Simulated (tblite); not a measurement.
# Run report: C₃H₇BF₂O₂Si, geometry relaxation

The run: geometry relaxation of C₃H₇BF₂O₂Si. Method and program: GFN2-xTB geometry optimisation, gas phase (tblite 0.8.0).

It belongs to a series of runs on one base structure; here: H on Si replaced by BF2.

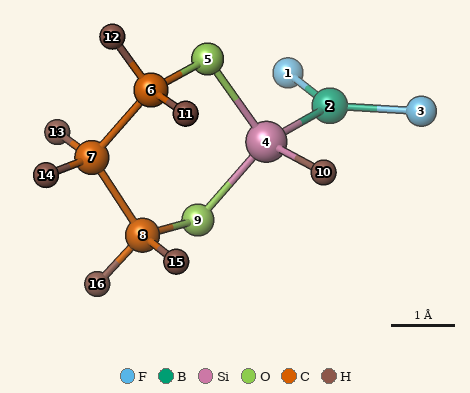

The structure as given in the input (ball-and-stick view, seen at a tilt; atoms are numbered from 1 in the order of the input).

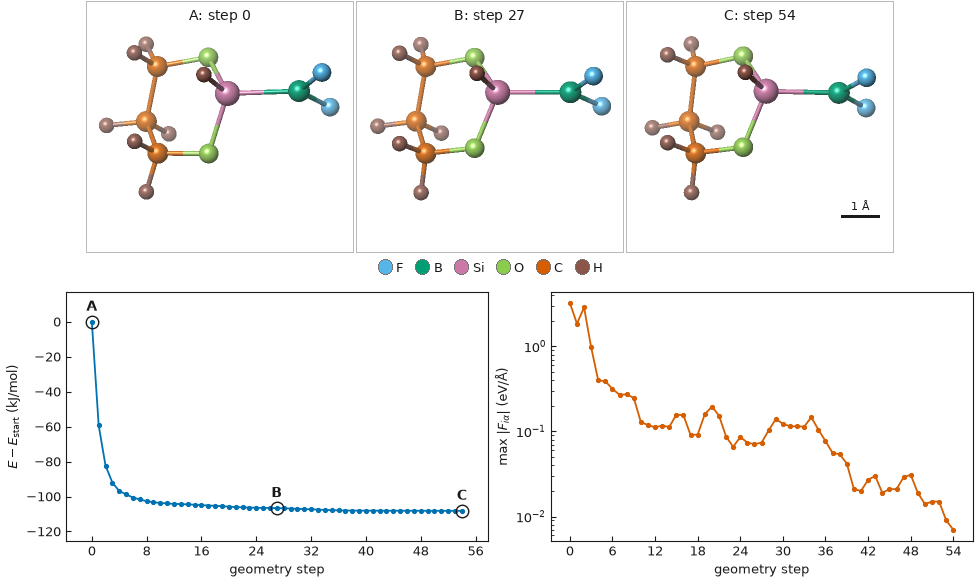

Frames of the relaxation (ball-and-stick view, seen at a tilt) above the curves, on which the letters mark them (steps are counted from 0).

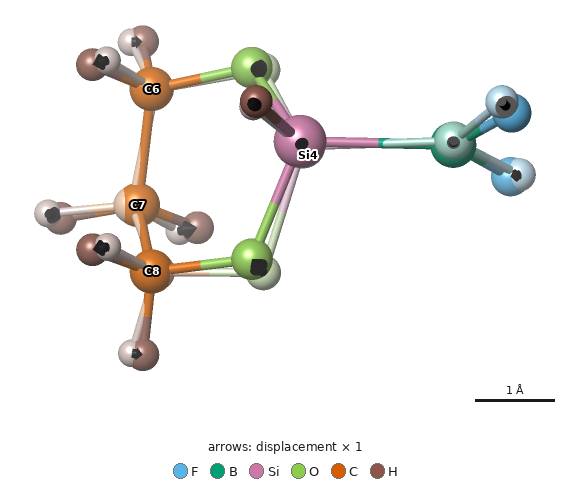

Start (faint) and end (solid) with the displacements as black arrows, at true length (ball-and-stick view, seen at a tilt). The two geometries are laid on each other by the best rigid fit. F3 moves most after the best rigid fit: 0.40 Å. By element the largest moves are F 0.40 Å, O 0.32 Å, H 0.27 Å, Si 0.15 Å, B 0.15 Å, C 0.07 Å. Among the contacts that change: B2–F3 1.464 → 1.320 Å, F1–B2 1.436 → 1.316 Å, Si4–O5 1.733 → 1.640 Å, Si4–O9 1.721 → 1.640 Å. Among the angles that change: Si4–O9–C8 108.7° → 119.7°, F1–B2–F3 119.5° → 111.7°, F1–B2–Si4 120.6° → 127.5°. The energy falls by 108.2 kJ/mol in 54 geometry steps. The largest force component goes from 3.2 to 0.007 eV/Å. (Atoms are counted from 1 in the order of the input.)

These pictures come from the run below.

Input:
```
{"job": {"kind": "relax", "xc": "GFN2-xTB", "basis": "xTB"}, "charge": 0, "multiplicity": 1}
F      3.262100     1.542600    -0.695100
B      2.996900     0.308600    -0.010400
F      4.114400    -0.479600     0.511900
Si     1.180900    -0.307400     0.238000
O      0.274900     0.873800     1.126100
C     -1.094500     0.517100     1.091800
C     -1.647900     0.421500    -0.340200
C     -0.955900    -0.726900    -1.091200
O      0.421500    -0.504900    -1.294200
H      1.171100    -1.594000     0.979600
H     -1.263900    -0.432900     1.651700
H     -1.662100     1.302700     1.632800
H     -1.488900     1.378700    -0.863900
H     -2.737500     0.222700    -0.291500
H     -1.134300    -1.695500    -0.576100
H     -1.444400    -0.817500    -2.080800
```

The first line tells a small driver script what to run in tblite; the rest is the geometry in Å.

Launch command:
```bash
OMP_NUM_THREADS=1 python <driver script> task.json out
```

Output:
```
step      E/eV     max force
  0    -835.50900    3.955
  1    -836.12342    2.621
  2    -836.36219    3.026
  3    -836.46248    0.981
  4    -836.51287    0.469
  5    -836.53249    0.533
  6    -836.55155    0.391
  7    -836.56258    0.312
  8    -836.57311    0.312
  9    -836.57914    0.251
 10    -836.58375    0.151
 11    -836.58673    0.164
 12    -836.58881    0.133
 13    -836.59045    0.120
 14    -836.59207    0.164
 15    -836.59415    0.212
 16    -836.59657    0.203
 17    -836.59867    0.131
 18    -836.60059    0.102
 19    -836.60287    0.179
 20    -836.60543    0.222
 21    -836.60788    0.177
 22    -836.60979    0.102
 23    -836.61104    0.083
 24    -836.61206    0.109
 25    -836.61299    0.100
 26    -836.61369    0.082
 27    -836.61437    0.079
 28    -836.61530    0.132
 29    -836.61668    0.181
 30    -836.61840    0.159
 31    -836.62002    0.118
 32    -836.62139    0.121
 33    -836.62288    0.149
 34    -836.62480    0.194
 35    -836.62658    0.142
 36    -836.62769    0.080
 37    -836.62834    0.063
 38    -836.62883    0.071
 39    -836.62915    0.051
 40    -836.62929    0.031
 41    -836.62935    0.027
 42    -836.62941    0.034
 43    -836.62949    0.040
 44    -836.62958    0.026
 45    -836.62966    0.021
 46    -836.62974    0.024
 47    -836.62984    0.042
 48    -836.62997    0.046
 49    -836.63009    0.026
 50    -836.63016    0.017
 51    -836.63020    0.018
 52    -836.63024    0.021
 53    -836.63026    0.012
 54    -836.63028    0.010
```

Trajectory as extended XYZ (Å, eV, eV/Å), 14 of the 55 frames kept, from step=0 to step=54:
```
16
Properties=species:S:1:pos:R:3:forces:R:3 step=0 energy=-835.50900
F     3.2621    1.5426   -0.6951    0.0590  -3.2500   1.8450
B     2.9969    0.3086   -0.0104    2.8200   1.2130  -0.4780
F     4.1144   -0.4796    0.5119   -2.6660   2.4570  -1.5800
Si    1.1809   -0.3074    0.2380   -0.6980   1.0020  -0.4540
O     0.2749    0.8738    1.1261    0.4760  -2.0900  -1.2010
C    -1.0945    0.5171    1.0918   -0.6850   0.4940   0.3760
C    -1.6479    0.4215   -0.3402   -0.0780  -0.3490   0.3560
C    -0.9559   -0.7269   -1.0912   -0.8800  -0.0180  -0.7000
O     0.4215   -0.5049   -1.2942    0.2920  -0.0440   2.3120
H     1.1711   -1.5940    0.9796   -0.3330   0.1670  -0.1240
H    -1.2639   -0.4329    1.6517    0.1440   0.4100  -0.4530
H    -1.6621    1.3027    1.6328    0.3650  -0.1760  -0.1510
H    -1.4889    1.3787   -0.8639    0.0800  -0.4360   0.1990
H    -2.7375    0.2227   -0.2915    0.5590   0.0800  -0.0360
H    -1.1343   -1.6955   -0.5761    0.1760   0.4960  -0.0370
H    -1.4444   -0.8175   -2.0808    0.3690   0.0440   0.1260
16
Properties=species:S:1:pos:R:3:forces:R:3 step=4 energy=-836.51287
F     3.3155    1.4421   -0.6354    0.3980  -0.1730   0.1170
B     3.0063    0.3223   -0.0143    0.1620   0.3240  -0.1540
F     4.0372   -0.3670    0.4419   -0.1080   0.3120  -0.1910
Si    1.1965   -0.2772    0.2277   -0.3410  -0.2920   0.1340
O     0.2755    0.7823    1.0816    0.0110  -0.0340   0.1080
C    -1.1089    0.5213    1.0898   -0.0370  -0.0790  -0.0310
C    -1.6531    0.4087   -0.3278   -0.1210  -0.0090  -0.0260
C    -0.9789   -0.7215   -1.0952   -0.0380  -0.0300   0.0730
O     0.4112   -0.5145   -1.1967   -0.0100  -0.1020   0.0100
H     1.1496   -1.5736    0.9662   -0.0990   0.0680  -0.0490
H    -1.2631   -0.4169    1.6306   -0.1480  -0.0970  -0.0220
H    -1.6390    1.3114    1.6326    0.2780   0.1080  -0.0280
H    -1.4813    1.3514   -0.8507    0.0880  -0.0420   0.0160
H    -2.7228    0.2245   -0.2918   -0.1580  -0.0230   0.0230
H    -1.1317   -1.6725   -0.5764   -0.1530  -0.0300   0.0780
H    -1.4205   -0.8118   -2.0935    0.2770   0.1010  -0.0570
16
Properties=species:S:1:pos:R:3:forces:R:3 step=8 energy=-836.57311
F     3.3883    1.4479   -0.6353   -0.0190   0.2250  -0.1280
B     2.9975    0.3542   -0.0297    0.0390   0.0430  -0.0260
F     4.0315   -0.3285    0.4187    0.0000  -0.1370   0.0810
Si    1.1818   -0.2964    0.2381    0.2730   0.1420  -0.0540
O     0.2699    0.7629    1.0954   -0.0170  -0.1300  -0.0010
C    -1.1159    0.5109    1.0893   -0.0060  -0.0040   0.0220
C    -1.6689    0.4048   -0.3280    0.0480  -0.0040   0.0200
C    -0.9880   -0.7282   -1.0877   -0.0070  -0.0160   0.0000
O     0.4033   -0.5352   -1.1846   -0.0070  -0.0630   0.1000
H     1.1283   -1.5789    0.9671   -0.0280  -0.1170   0.0620
H    -1.2918   -0.4288    1.6250   -0.1240   0.0290   0.0170
H    -1.5939    1.3302    1.6291   -0.0220   0.0370   0.0330
H    -1.4688    1.3429   -0.8481   -0.0400  -0.0160  -0.0020
H    -2.7442    0.2234   -0.2892    0.0600   0.0500  -0.0190
H    -1.1616   -1.6758   -0.5660   -0.1310  -0.0190  -0.0510
H    -1.3754   -0.7963   -2.1056   -0.0180  -0.0180  -0.0540
16
Properties=species:S:1:pos:R:3:forces:R:3 step=12 energy=-836.58881
F     3.4080    1.4744   -0.6493   -0.0190  -0.0470   0.0280
B     3.0119    0.3779   -0.0419   -0.0050   0.0030  -0.0050
F     4.0265   -0.3299    0.4194    0.0140   0.0720  -0.0380
Si    1.2027   -0.2955    0.2397   -0.0810  -0.0940   0.0440
O     0.2692    0.7389    1.1036    0.0260  -0.0200   0.0610
C    -1.1193    0.5076    1.0927    0.0090   0.0070   0.0000
C    -1.6676    0.4038   -0.3267    0.0200   0.0190  -0.0160
C    -0.9915   -0.7331   -1.0863    0.0100   0.0010  -0.0060
O     0.4026   -0.5538   -1.1679    0.0210  -0.0650  -0.0060
H     1.1225   -1.5898    0.9722    0.1120   0.0650  -0.0320
H    -1.3223   -0.4279    1.6275   -0.0510   0.0380   0.0300
H    -1.5819    1.3397    1.6313   -0.0210  -0.0250  -0.0210
H    -1.4697    1.3397   -0.8484    0.0140   0.0330  -0.0160
H    -2.7431    0.2307   -0.2912    0.0130   0.0130  -0.0070
H    -1.1931   -1.6805   -0.5723   -0.0430  -0.0070  -0.0550
H    -1.3626   -0.7933   -2.1137   -0.0210   0.0070   0.0360
16
Properties=species:S:1:pos:R:3:forces:R:3 step=17 energy=-836.59867
F     3.4077    1.4845   -0.6541   -0.0820   0.0360  -0.0260
B     3.0092    0.3886   -0.0492   -0.0350  -0.0200   0.0150
F     4.0334   -0.3071    0.4078    0.0170  -0.0190   0.0110
Si    1.2041   -0.3092    0.2474    0.0640   0.0220  -0.0090
O     0.2722    0.7093    1.1333   -0.0560  -0.0290  -0.0520
C    -1.1207    0.5073    1.0962   -0.0410  -0.0010   0.0030
C    -1.6560    0.4108   -0.3302   -0.0050  -0.0180   0.0130
C    -0.9934   -0.7370   -1.0875   -0.0400  -0.0040  -0.0070
O     0.4055   -0.5951   -1.1562   -0.0550   0.0250   0.0400
H     1.1693   -1.5940    0.9766    0.0750  -0.0900   0.0590
H    -1.3646   -0.4129    1.6404    0.0300  -0.0320  -0.0290
H    -1.5828    1.3442    1.6242    0.0140   0.0910  -0.0110
H    -1.4610    1.3487   -0.8538    0.0680  -0.0460   0.0320
H    -2.7331    0.2427   -0.2963    0.0140   0.0170  -0.0120
H    -1.2340   -1.6874   -0.5964    0.0220   0.0120   0.0510
H    -1.3635   -0.7846   -2.1136    0.0100   0.0560  -0.0790
16
Properties=species:S:1:pos:R:3:forces:R:3 step=21 energy=-836.60788
F     3.3777    1.4975   -0.6624   -0.0750  -0.0060  -0.0010
B     3.0023    0.3945   -0.0524    0.0210   0.0320  -0.0140
F     4.0426   -0.2848    0.3964   -0.0410   0.0130  -0.0110
Si    1.2092   -0.3260    0.2568   -0.0390  -0.1540   0.0790
O     0.2643    0.6758    1.1500    0.0520  -0.0110  -0.0400
C    -1.1321    0.5077    1.1008    0.0340  -0.0100  -0.0230
C    -1.6484    0.4138   -0.3313   -0.0460  -0.0030  -0.0080
C    -1.0049   -0.7418   -1.0915    0.0340   0.0190   0.0220
O     0.3973   -0.6285   -1.1374    0.0400   0.0300   0.0340
H     1.2427   -1.6196    0.9955   -0.0080   0.0840  -0.0460
H    -1.3976   -0.4060    1.6463   -0.0090   0.0210   0.0020
H    -1.5785    1.3692    1.6104    0.0470  -0.0580  -0.0240
H    -1.4294    1.3475   -0.8511    0.0410  -0.0140   0.0120
H    -2.7252    0.2600   -0.3057   -0.0850   0.0470  -0.0330
H    -1.2672   -1.6907   -0.6075   -0.0080   0.0210  -0.0260
H    -1.3604   -0.7595   -2.1285    0.0430  -0.0110   0.0780
16
Properties=species:S:1:pos:R:3:forces:R:3 step=25 energy=-836.61299
F     3.3468    1.5076   -0.6695   -0.0440   0.0140  -0.0100
B     2.9933    0.4005   -0.0556   -0.0500  -0.0150   0.0030
F     4.0435   -0.2671    0.3868    0.0070   0.0240  -0.0120
Si    1.2129   -0.3511    0.2704    0.0340   0.0630  -0.0320
O     0.2653    0.6516    1.1562   -0.0140  -0.0020   0.0160
C    -1.1334    0.5045    1.0994    0.0000  -0.0110   0.0020
C    -1.6492    0.4162   -0.3329    0.0330   0.0150  -0.0020
C    -1.0067   -0.7420   -1.0885   -0.0020  -0.0070   0.0100
O     0.3971   -0.6472   -1.1205   -0.0090  -0.0150  -0.0100
H     1.2853   -1.6311    1.0050   -0.0540  -0.0740   0.0390
H    -1.4208   -0.3981    1.6507    0.0110  -0.0130   0.0060
H    -1.5663    1.3758    1.5991    0.0200   0.0000   0.0290
H    -1.4033    1.3452   -0.8481   -0.0070   0.0180  -0.0090
H    -2.7318    0.2809   -0.3183    0.0450   0.0450  -0.0240
H    -1.2904   -1.6905   -0.6188    0.0100  -0.0170   0.0120
H    -1.3499   -0.7463   -2.1269    0.0200  -0.0240  -0.0180
16
Properties=species:S:1:pos:R:3:forces:R:3 step=29 energy=-836.61668
F     3.3058    1.5166   -0.6764   -0.0200  -0.0030   0.0010
B     2.9788    0.4032   -0.0582    0.0550   0.0300  -0.0140
F     4.0432   -0.2470    0.3759    0.0140   0.0380  -0.0210
Si    1.2158   -0.3632    0.2771   -0.0890  -0.1400   0.0720
O     0.2664    0.6370    1.1625    0.0230  -0.0140   0.0220
C    -1.1323    0.5001    1.0997    0.0010   0.0330   0.0290
C    -1.6415    0.4223   -0.3356    0.0240   0.0020  -0.0090
C    -1.0061   -0.7444   -1.0848    0.0060  -0.0110  -0.0460
O     0.3982   -0.6602   -1.1120    0.0160  -0.0250   0.0100
H     1.2898   -1.6528    1.0179   -0.0540   0.0860  -0.0540
H    -1.4295   -0.3981    1.6537    0.0070  -0.0130  -0.0350
H    -1.5509    1.3766    1.6013   -0.0380   0.0140   0.0270
H    -1.3847    1.3496   -0.8488    0.0540   0.0080  -0.0020
H    -2.7261    0.3104   -0.3354    0.0260  -0.0200   0.0160
H    -1.2994   -1.6936   -0.6207    0.0080   0.0280   0.0280
H    -1.3351   -0.7475   -2.1276   -0.0320  -0.0150  -0.0210
16
Properties=species:S:1:pos:R:3:forces:R:3 step=33 energy=-836.62288
F     3.2219    1.5344   -0.6902   -0.0130   0.0150  -0.0110
B     2.9529    0.4099   -0.0642   -0.0210  -0.0140   0.0110
F     4.0518   -0.1946    0.3477    0.0300   0.0080  -0.0050
Si    1.2099   -0.4068    0.3006    0.0780   0.1140  -0.0570
O     0.2709    0.6021    1.1864   -0.0090   0.0040   0.0140
C    -1.1300    0.4992    1.1051    0.0130  -0.0150  -0.0400
C    -1.6166    0.4365   -0.3428    0.0000   0.0070   0.0040
C    -1.0039   -0.7499   -1.0869    0.0090   0.0310   0.0380
O     0.4019   -0.6992   -1.0941    0.0000  -0.0110  -0.0140
H     1.2907   -1.6831    1.0351   -0.0470  -0.0850   0.0440
H    -1.4489   -0.3980    1.6502   -0.0310   0.0140  -0.0540
H    -1.5351    1.3820    1.6108   -0.0280  -0.0340  -0.0390
H    -1.3314    1.3598   -0.8508    0.0960  -0.0380   0.0200
H    -2.7034    0.3602   -0.3628   -0.0080  -0.0570   0.0360
H    -1.3190   -1.6914   -0.6202   -0.0370   0.0490   0.0110
H    -1.3193   -0.7523   -2.1354   -0.0320   0.0120   0.0420
16
Properties=species:S:1:pos:R:3:forces:R:3 step=37 energy=-836.62834
F     3.1470    1.5507   -0.7032    0.0030  -0.0170   0.0090
B     2.9345    0.4175   -0.0689    0.0210   0.0060   0.0000
F     4.0636   -0.1450    0.3206    0.0010   0.0130  -0.0080
Si    1.2132   -0.4334    0.3157   -0.0220  -0.0280   0.0150
O     0.2748    0.5732    1.2071   -0.0070   0.0140  -0.0310
C    -1.1256    0.4963    1.1038   -0.0070  -0.0260   0.0050
C    -1.5940    0.4494   -0.3485    0.0300  -0.0060   0.0010
C    -1.0001   -0.7499   -1.0831   -0.0060  -0.0220   0.0190
O     0.4062   -0.7321   -1.0800   -0.0110   0.0370   0.0060
H     1.2735   -1.7177    1.0531    0.0040   0.0370  -0.0230
H    -1.4713   -0.3986    1.6327   -0.0210  -0.0370   0.0030
H    -1.5277    1.3792    1.6112   -0.0010  -0.0110  -0.0370
H    -1.2628    1.3605   -0.8484   -0.0110   0.0100  -0.0070
H    -2.6831    0.3907   -0.3780    0.0560   0.0270  -0.0100
H    -1.3431   -1.6779   -0.6128   -0.0250  -0.0240   0.0290
H    -1.3126   -0.7541   -2.1325   -0.0040   0.0280   0.0310
16
Properties=species:S:1:pos:R:3:forces:R:3 step=42 energy=-836.62941
F     3.1270    1.5528   -0.7056    0.0070   0.0070  -0.0040
B     2.9301    0.4183   -0.0693   -0.0090  -0.0020   0.0000
F     4.0676   -0.1310    0.3128    0.0060  -0.0080   0.0040
Si    1.2124   -0.4413    0.3202    0.0170   0.0270  -0.0130
O     0.2747    0.5671    1.2100   -0.0050  -0.0040   0.0070
C    -1.1252    0.4921    1.1038   -0.0050  -0.0020  -0.0040
C    -1.5850    0.4522   -0.3497   -0.0060   0.0020  -0.0010
C    -1.0000   -0.7524   -1.0795   -0.0050   0.0020   0.0040
O     0.4059   -0.7373   -1.0761   -0.0040  -0.0070   0.0010
H     1.2733   -1.7226    1.0554    0.0040  -0.0100   0.0050
H    -1.4787   -0.4033    1.6287    0.0050  -0.0060  -0.0040
H    -1.5271    1.3770    1.6063   -0.0060  -0.0030   0.0060
H    -1.2460    1.3615   -0.8483    0.0080  -0.0060   0.0030
H    -2.6728    0.4043   -0.3850   -0.0080   0.0180  -0.0110
H    -1.3513   -1.6775   -0.6073    0.0050   0.0000   0.0080
H    -1.3125   -0.7510   -2.1279   -0.0050  -0.0080  -0.0010
16
Properties=species:S:1:pos:R:3:forces:R:3 step=46 energy=-836.62974
F     3.1314    1.5533   -0.7060    0.0120   0.0010   0.0000
B     2.9325    0.4192   -0.0695    0.0020   0.0060  -0.0040
F     4.0688   -0.1326    0.3134   -0.0090   0.0000  -0.0010
Si    1.2133   -0.4365    0.3181   -0.0160  -0.0160   0.0080
O     0.2734    0.5674    1.2114   -0.0070   0.0040  -0.0140
C    -1.1267    0.4900    1.1037   -0.0060   0.0010  -0.0020
C    -1.5858    0.4524   -0.3498    0.0050   0.0070  -0.0050
C    -1.0016   -0.7535   -1.0775   -0.0040   0.0010  -0.0010
O     0.4047   -0.7375   -1.0764   -0.0070   0.0140   0.0010
H     1.2726   -1.7196    1.0529    0.0130   0.0040  -0.0010
H    -1.4769   -0.4087    1.6253   -0.0050   0.0050   0.0030
H    -1.5314    1.3734    1.6065   -0.0010  -0.0130   0.0180
H    -1.2416    1.3597   -0.8476    0.0180   0.0100  -0.0030
H    -2.6742    0.4127   -0.3896    0.0080  -0.0040   0.0030
H    -1.3497   -1.6775   -0.6009   -0.0040   0.0010  -0.0050
H    -1.3165   -0.7534   -2.1253    0.0010  -0.0210   0.0030
16
Properties=species:S:1:pos:R:3:forces:R:3 step=50 energy=-836.63016
F     3.1337    1.5567   -0.7081   -0.0030   0.0000   0.0000
B     2.9321    0.4229   -0.0716   -0.0120  -0.0010   0.0000
F     4.0684   -0.1294    0.3111   -0.0140  -0.0060   0.0020
Si    1.2127   -0.4362    0.3184    0.0000   0.0000  -0.0020
O     0.2694    0.5638    1.2126    0.0140   0.0090   0.0020
C    -1.1305    0.4870    1.1033    0.0080   0.0020   0.0070
C    -1.5835    0.4565   -0.3521    0.0030  -0.0040   0.0040
C    -1.0050   -0.7548   -1.0748    0.0080  -0.0030  -0.0050
O     0.4011   -0.7397   -1.0739    0.0140   0.0020  -0.0100
H     1.2810   -1.7192    1.0524    0.0070   0.0050   0.0000
H    -1.4808   -0.4134    1.6214   -0.0110  -0.0070  -0.0100
H    -1.5360    1.3663    1.6123    0.0000   0.0040   0.0050
H    -1.2248    1.3603   -0.8472    0.0000  -0.0030   0.0040
H    -2.6715    0.4275   -0.3976   -0.0040  -0.0020  -0.0020
H    -1.3536   -1.6770   -0.5951   -0.0100   0.0060   0.0120
H    -1.3203   -0.7624   -2.1223    0.0000  -0.0020  -0.0070
16
Properties=species:S:1:pos:R:3:forces:R:3 step=54 energy=-836.63028
F     3.1353    1.5564   -0.7080   -0.0010   0.0010   0.0000
B     2.9311    0.4231   -0.0718   -0.0010   0.0020  -0.0020
F     4.0657   -0.1318    0.3121   -0.0070  -0.0030   0.0020
Si    1.2121   -0.4346    0.3173   -0.0020   0.0020  -0.0020
O     0.2698    0.5664    1.2118   -0.0060  -0.0070   0.0030
C    -1.1302    0.4867    1.1037   -0.0010  -0.0010  -0.0040
C    -1.5831    0.4568   -0.3521    0.0020   0.0020  -0.0020
C    -1.0046   -0.7551   -1.0747   -0.0010   0.0020   0.0020
O     0.4018   -0.7376   -1.0760   -0.0050  -0.0060   0.0030
H     1.2817   -1.7173    1.0516    0.0020   0.0030   0.0000
H    -1.4806   -0.4159    1.6186    0.0050   0.0010  -0.0030
H    -1.5376    1.3642    1.6147    0.0040  -0.0020  -0.0030
H    -1.2226    1.3600   -0.8466   -0.0030   0.0030   0.0000
H    -2.6714    0.4289   -0.3988    0.0060  -0.0030   0.0010
H    -1.3532   -1.6756   -0.5911    0.0050   0.0040   0.0020
H    -1.3217   -0.7656   -2.1219    0.0030   0.0020   0.0040
```

Summary:

```csv
quantity,value
outcome,converged
total energy,−836.6303 eV
hardware,"1 CPU thread, shared host"
wall time,0.63 s
peak memory,0.18 GiB
```

Hardware: one thread of Arm Neoverse N1. The machine was shared with other jobs.
